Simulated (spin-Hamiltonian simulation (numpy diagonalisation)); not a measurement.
# Muonium with an anisotropic coupling

Computed from the exact levels of a muon and an electron spin that couple to one another. The muon's hyperfine coupling is 192 MHz along its axis and −93.0 MHz across it; the field makes 70.5° with the axis. In the right-hand plot larger points have a larger amplitude, and those under 0.02 are left out.

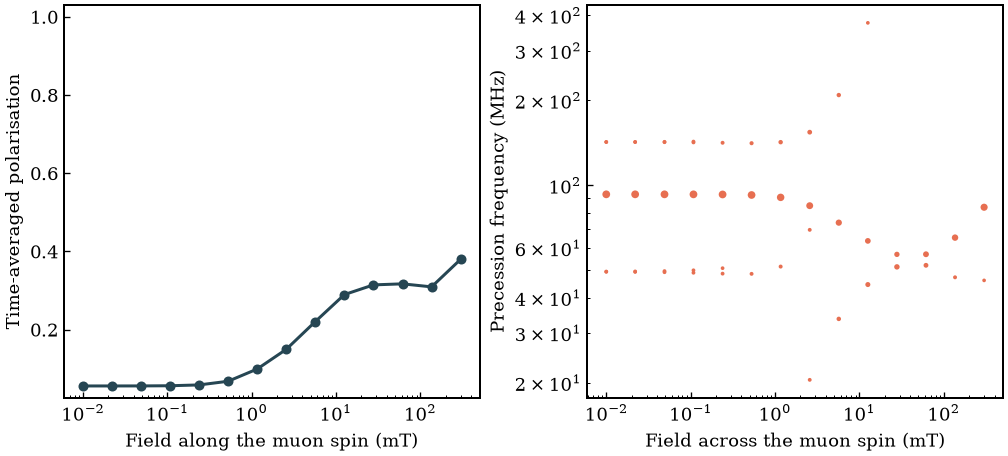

At the lowest field the muon keeps 6 % of its polarisation on average; at 300 mT along its spin it keeps 38 %.
